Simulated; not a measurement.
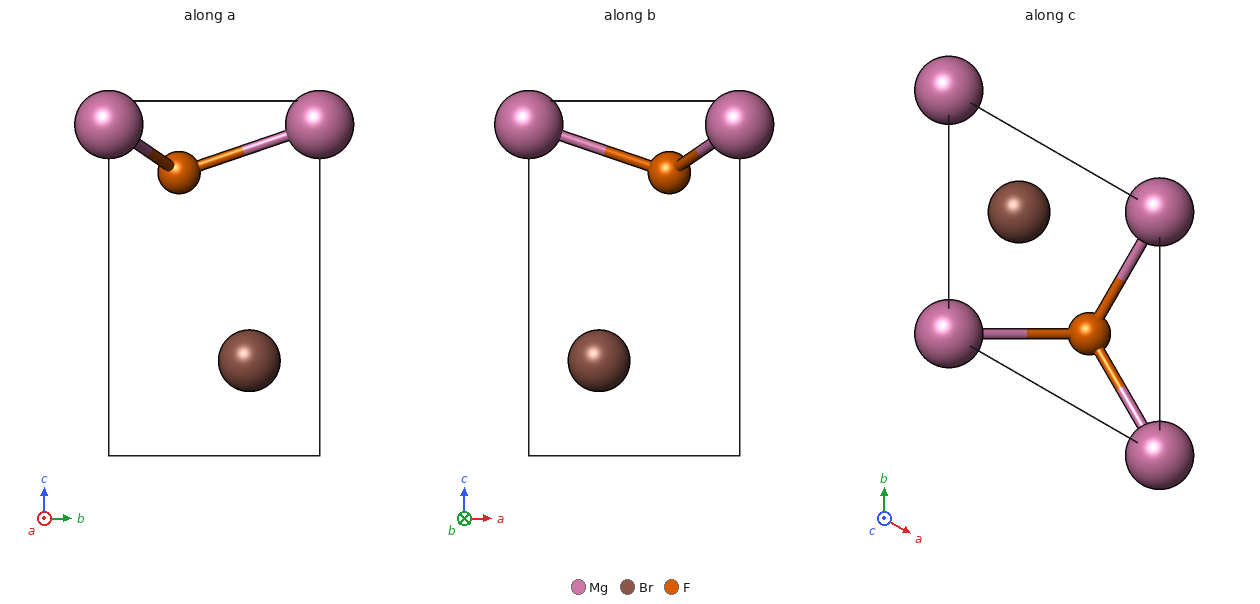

A ball-and-stick rendering, viewed along the a axis, along the b axis and along the c axis. Thin lines show the conventional unit cell, with boundary atoms drawn in all their periodic places.

Lattice parameters: a = 3.493 Å, b = 3.493 Å, c = 5.093 Å, α = 90.00°, β = 90.00°, γ = 120.00°.

### Reconstruct the structure as a table of Wyckoff sites, with free fractional coordinates to two decimals.

Space group P3m1 (No. 156).
```csv
atom,site,x,y,z
Mg,1a,0.00,0.00,0.93
Br,1b,0.3333,0.6667,0.27
F,1c,0.6667,0.3333,0.80
```

Origin of the cell: a structure type filled with these elements by a generator (whether the compound takes this form wasn't checked). The atoms were relaxed in a fixed cell with the program, DFT PBE+D3(BJ), scalar-relativistic, plane waves, PAW.

The PBE+D3(BJ) elastic-constant run behind this (3 atoms in its input) took 5.1 min of wall time on one thread (processor not recorded). The program was a development build.
